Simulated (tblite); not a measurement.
# AlSiH6O− (SMILES [AlH3-][O][SiH3]) at GFN2-xTB

Wanted: a structure relaxation of AlSiH6O−. Input form: a Python script.

The calculation is run with tblite 0.8.0.

6 further runs of the same task are left out: 6 set aside as unsound or not needed.

### 1 The system as given

AlSiH6O−: 9 atoms, total charge -1, spin state singlet. As SMILES, `[AlH3-][O][SiH3]`. The shape comes from GFN2-xTB, which is rough for such elements, and wasn't checked as a minimum. The run starts from this shape.

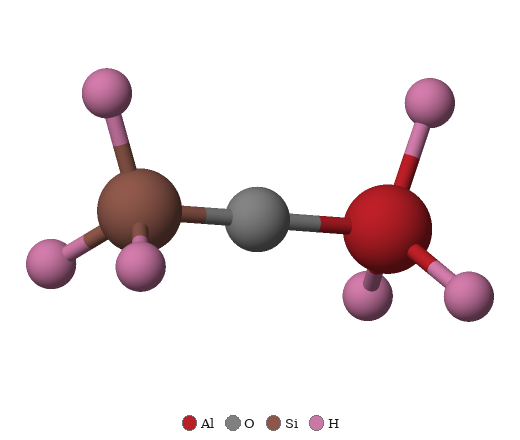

The structure, seen from a chosen angle (aluminium red, oxygen grey, silicon brown, hydrogen pink).

### 2 A geometry optimisation at GFN2-xTB

start.xyz

```xyz
9

Al    -0.811150     1.144860    -0.957400
O      0.024920    -0.033550     0.030920
Si     0.779820    -1.098680     0.921160
H     -1.937410     0.340580    -1.783660
H      0.288960     1.805660    -1.932850
H     -1.455430     2.224130     0.050270
H      2.216180    -1.161830     0.582950
H      0.218760    -2.451140     0.731920
H      0.675340    -0.770030     2.356680
```

run.py

```python
"""GFN2-xTB geometry optimisation"""
import json
import numpy as np
from tblite.interface import Calculator
from tblite.interface import symbols_to_numbers
from scipy.optimize import minimize

symbols = list(map(str, np.loadtxt("start.xyz", skiprows=2, usecols=0, dtype=str, ndmin=1)))
numbers = np.array(symbols_to_numbers(symbols))
positions = np.loadtxt("start.xyz", skiprows=2, usecols=(1, 2, 3), ndmin=2) / 0.52917721

calc = Calculator("GFN2-xTB", numbers, positions, charge=-1, uhf=0)
calc.set("verbosity", 0)
calc.set("accuracy", 0.01)
last, frames, energies, grads = [None], [], [], []

def fun(x):
    calc.update(x.reshape(-1, 3))
    last[0] = calc.singlepoint(last[0])
    return float(last[0].get('energy')), last[0].get('gradient').ravel()

def show(x):
    e, g = fun(x)
    frames.append(x.reshape(-1, 3).tolist())
    energies.append(e)
    grads.append(g.reshape(-1, 3).tolist())
    print(f"{len(energies) - 1:4d} {e:16.9f} {np.abs(g).max():12.3e} {np.linalg.norm(g):12.3e}")

print("step      energy/Eh       max grad     grad norm")
show(positions.ravel())
opt = minimize(fun, positions.ravel(), jac=True, method="BFGS", callback=show, options={"gtol": 3e-05, "maxiter": 500})
print("converged:", opt.success, "-", opt.message)
fun(opt.x)
res = last[0]
final = opt.x.reshape(-1, 3)
print("final geometry (angstrom)")
for s, p in zip(symbols, final * 0.529177210903):
    print(f"{s:<2} {p[0]:12.6f} {p[1]:12.6f} {p[2]:12.6f}")
print(f"total energy: {res.get('energy') * 27.211386:.8f} eV")
eps = np.atleast_2d(res.get("orbital-energies")) * 27.211386
occ = np.atleast_2d(res.get("orbital-occupations"))
filled = occ.sum(axis=0) if eps.shape[0] == 1 else occ[0]
homo = np.nonzero(filled > 0.5)[0].max()
print("  MO   occupation   energy/eV")
for i in range(max(0, homo - 4), min(eps.shape[1], homo + 5)):
    print(f"{i + 1:4d} {filled[i]:10.4f} {eps[0, i]:12.4f}")
mu = res.get("dipole") * 2.541746
print(f"dipole: {np.linalg.norm(mu):.4f} D, components " + " ".join(f"{c:.4f}" for c in mu))
q = res.get("charges")
print("Charges:", " ".join(f"{s}{i + 1}={c:+.4f}" for i, (s, c) in enumerate(zip(symbols, q))))
out = {k: np.asarray(res.get(k)).tolist() for k in ("energy", "gradient", "charges", "dipole", "orbital-energies", "orbital-occupations")}
out.update(symbols=symbols, positions=(positions * 0.529177210903).tolist(), final=final.tolist(), frames=frames, step_energies=energies, grads=grads, success=bool(opt.success))
json.dump(out, open("results.json", "w"))
```

Launch:

```bash
$ python run.py
```

The program printed:

```text
step      energy/Eh       max grad     grad norm
   0    -10.298709085    3.321e-04    7.548e-04
   1    -10.298709489    2.421e-04    4.206e-04
   2    -10.298709776    1.755e-04    3.710e-04
   3    -10.298710008    1.628e-04    3.585e-04
   4    -10.298710170    1.370e-04    2.978e-04
   5    -10.298710304    1.320e-04    2.759e-04
   6    -10.298710456    1.404e-04    3.031e-04
   7    -10.298710601    1.321e-04    2.882e-04
   8    -10.298710697    1.316e-04    2.000e-04
   9    -10.298710743    7.568e-05    1.273e-04
  10    -10.298710766    6.389e-05    1.042e-04
  11    -10.298710782    5.242e-05    9.711e-05
  12    -10.298710797    5.206e-05    9.887e-05
  13    -10.298710817    5.881e-05    1.126e-04
  14    -10.298710841    4.809e-05    1.181e-04
  15    -10.298710859    3.798e-05    8.907e-05
  16    -10.298710867    2.540e-05    5.318e-05
converged: True - Optimization terminated successfully.
final geometry (angstrom)
Al    -0.811966     1.143936    -0.958588
O      0.026083    -0.033582     0.029930
Si     0.780538    -1.098975     0.921227
H     -1.940120     0.341614    -1.783769
H      0.289572     1.806569    -1.930624
H     -1.455651     2.225061     0.048393
H      2.216512    -1.162408     0.583577
H      0.219472    -2.451584     0.732956
H      0.675550    -0.770630     2.356887
total energy: -280.24219671 eV
  MO   occupation   energy/eV
   6     2.0000      -7.2544
   7     2.0000      -7.1990
   8     2.0000      -7.1985
   9     2.0000      -5.4692
  10     2.0000      -5.4690
  11     0.0000      -0.4549
  12     0.0000      -0.0784
  13     0.0000      -0.0769
  14     0.0000       1.6589
dipole: 5.6297 D, components 2.6908 -3.7904 3.1759
Charges: Al1=+0.3305 O2=-0.4394 Si3=+0.4921 H4=-0.3059 H5=-0.3059 H6=-0.3059 H7=-0.1552 H8=-0.1552 H9=-0.1552
```

It took 0.73 s on 1 thread of Intel Xeon at 2.70GHz, shared host.

Steps, from the record of the run:

```csv
step,energy from the first frame kept (eV),largest force (eV/Å)
0,0.0000,0.0245
1,0.0000,0.0155
2,0.0000,0.0108
3,0.0000,0.0106
4,0.0000,0.0080
5,0.0000,0.0074
6,0.0000,0.0084
7,0.0000,0.0086
8,0.0000,0.0075
9,0.0000,0.0044
10,0.0000,0.0034
11,0.0000,0.0027
12,0.0000,0.0027
13,0.0000,0.0031
14,0.0000,0.0037
15,0.0000,0.0031
16,0.0000,0.0013
```

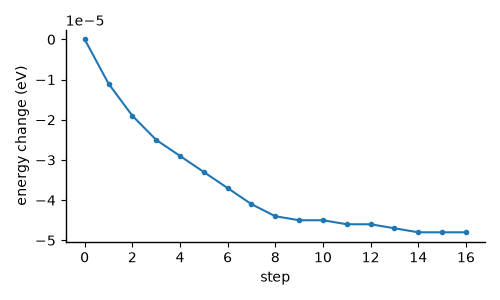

Energy along the run.

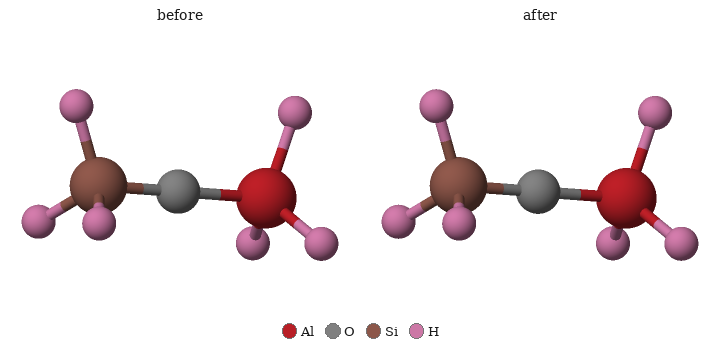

Before and after, at one scale.

After the run. Bond lengths: Al1–O2 1.751 Å, O2–Si3 1.581 Å, Al1–H4 1.612 Å, Al1–H5 1.612 Å, Al1–H6 1.612 Å, Si3–H7 1.477 Å, Si3–H8 1.476 Å, Si3–H9 1.476 Å. Some angles: Al1–O2–Si3 179.9°, O2–Al1–H4 106.8°, O2–Al1–H5 106.8°, O2–Al1–H6 106.8°, O2–Si3–H7 111.4°, O2–Si3–H8 111.4°, O2–Si3–H9 111.4°, H4–Al1–H5 112.0°, H4–Al1–H6 112.0°, H5–Al1–H6 112.0°.

### 3 Results

Level: GFN2-xTB.

| quantity | value |
| --- | --- |
| total energy at the end | -10.29871 Eh |
| HOMO energy | -5.47 eV |
| LUMO energy | -0.45 eV |
| HOMO–LUMO gap | 5.01 eV |

**Reading.** At the final geometry: Bond lengths: Al1–O2 1.751 Å, O2–Si3 1.581 Å, Al1–H4 1.612 Å, Al1–H5 1.612 Å, Al1–H6 1.612 Å, Si3–H7 1.477 Å, Si3–H8 1.476 Å, Si3–H9 1.476 Å. Some angles: Al1–O2–Si3 179.9°, O2–Al1–H4 106.8°, O2–Al1–H5 106.8°, O2–Al1–H6 106.8°, O2–Si3–H7 111.4°, O2–Si3–H8 111.4°, O2–Si3–H9 111.4°, H4–Al1–H5 112.0°, H4–Al1–H6 112.0°, H5–Al1–H6 112.0°. The optimisation took 16 steps and changed the energy by -0.000 eV. Mulliken charges run from -0.44 on O2 to +0.49 on Si3.
